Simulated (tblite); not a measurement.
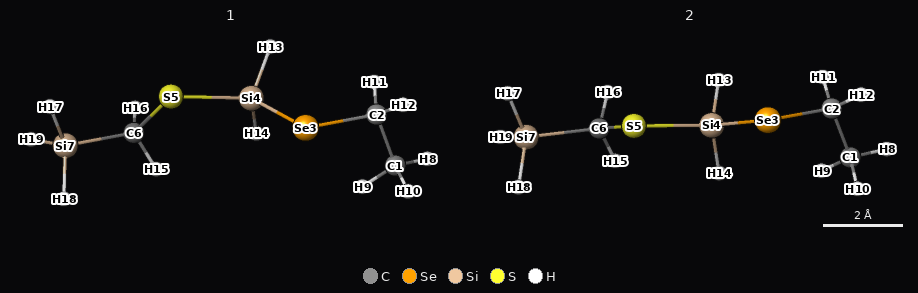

Two geometries of C₃H₁₂SSeSi₂, drawn at one scale. One is the start of a relaxation, the other its converged end. The picture is a ball-and-stick view, seen face on.

Theory: tblite 0.8.0, GFN2-xTB geometry optimisation, gas phase. 

Q: Which of the two is the end point?

A: Structure 2 is the relaxed one. The energy falls by 42.3 kJ/mol in 152 geometry steps. H14 moves most after the best rigid fit: 1.21 Å. Largest moves by element: H 1.21 Å, S 0.87 Å, Si 0.76 Å, Se 0.43 Å, C 0.28 Å. Some distances before and after: C6–Si7 1.860 → 1.908 Å, Se3–Si4 2.296 → 2.255 Å, C2–Se3 1.950 → 1.979 Å, C1–H10 1.116 → 1.088 Å. Bond angles that change, for instance: C2–Se3–Si4 105.4° → 96.3°, Si4–S5–C6 106.0° → 98.0°, C1–C2–Se3 106.0° → 113.2°. Among other motions, groups turn about Si4–S5 by about 55°, C6–Si7 by about 35°, C1–C2 by about 25°.

Cost: the GFN2-xTB geometry optimisation behind this (19 atoms in its input) needed 2.7 s (wall time) on one thread of Arm Neoverse N1, with a peak memory of 0.18 GiB. The host was shared with other jobs.
